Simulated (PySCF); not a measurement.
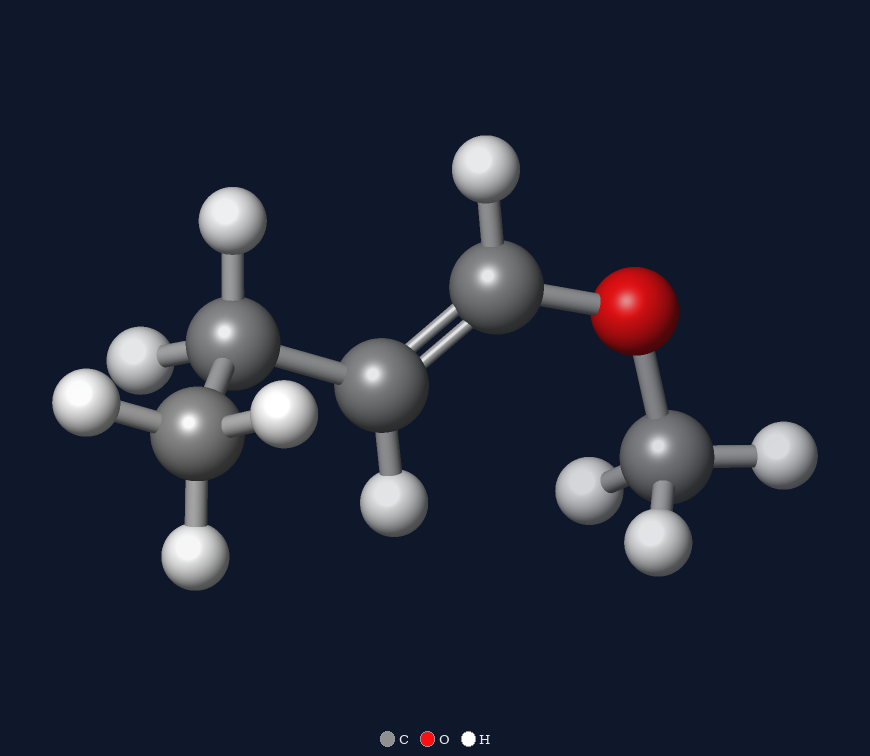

The geometry was computed by an optimisation with PBE0-D3(BJ)/def2-SVP. No frequency run is at hand to confirm it as a minimum. Properties computed with PBE0/def2-TZVP, gas phase (PySCF 2.14.0). Excitations: vertical, linear response.

What does the calculation give?

The species is C5H10O (`CC/C=C/OC`).
- dipole moment: 0.91 D
- HOMO energy (Kohn–Sham orbital): −6.32 eV
- LUMO energy (Kohn–Sham orbital): 0.97 eV
- HOMO–LUMO gap: 7.29 eV
- mean static polarisability: 67.7 bohr³
- lowest vertical singlet excitation: 6.51 eV
- its oscillator strength: 0.068
- brightest of the 10 lowest singlets: 6.81 eV
- its oscillator strength: 0.29

Run time: the TDDFT PBE0/def2-TZVP run behind this (16 atoms in its input) needed 52 s of wall time on one thread (processor not recorded).
